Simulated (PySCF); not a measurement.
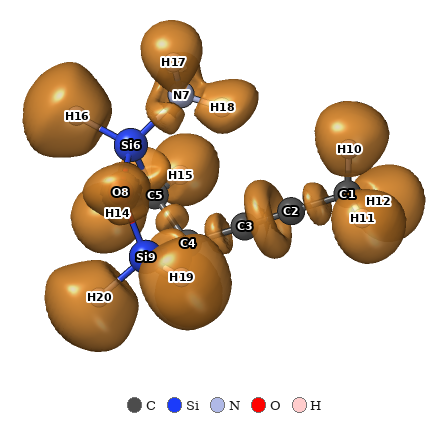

Figure. C5H11NOSi2. Isosurface of the ELF at 0.8 (orange), seen at a tilt. Core shells and regions of very low density are left out.

Geometry: PBE0-D3(BJ)/def2-SVP.

Computed with PBE0/pcSseg-1, SCF density, gas phase, non-relativistic (PySCF 2.14.0).

```
atom    x (Å)    y (Å)    z (Å)
   C   3.8298   1.3412   0.8001
   C   2.7014   0.6915   0.1517
   C   1.7757   0.1343  -0.4037
   C   0.6343  -0.5286  -1.0162
   C  -0.5005   0.4698  -1.3748
  Si  -1.4180   0.8672   0.2338
   N  -0.6943   2.2046   1.0262
   O  -1.2439  -0.6336   1.0010
  Si  -0.1696  -1.6924   0.2837
   H   3.5032   2.1966   1.4123
   H   4.3639   0.6438   1.4649
   H   4.5529   1.7206   0.0608
   H   0.9659  -1.0923  -1.9056
   H  -1.2086  -0.0165  -2.0680
   H  -0.1063   1.3625  -1.8847
   H  -2.8734   1.1458   0.1126
   H  -1.1155   2.6034   1.8575
   H   0.3197   2.2351   1.0740
   H   0.8070  -2.2381   1.2657
   H  -0.8978  -2.8161  -0.3829
```

Identify the bonds, lone pairs and shells in this picture.

Answer. At this value the surface marks out four regions between bonded C–C atoms (shared pairs), two regions between bonded C–Si atoms (shared pairs), nine regions around hydrogen nuclei, one region wrapped around O (its lone pairs, merged into a ring or cap) and one joined region spread over several atoms (H, N), in which their bonds and any lone pairs are merged.

Values along some short contacts:
C–C (1.21 Å): the ELF peaks at about 0.80 between the atoms: a multiple bond. Si–O (1.67 Å): the ELF peaks at about 0.85 between the atoms, as expected for a polar covalent bond.

The PBE0/pcSseg-1 NMR shielding run behind this (20 atoms in its input) took 1.7 min of wall time on one thread of Arm Neoverse N1, with a peak memory of 1 GiB. The host was shared with other jobs, which can slow a run.
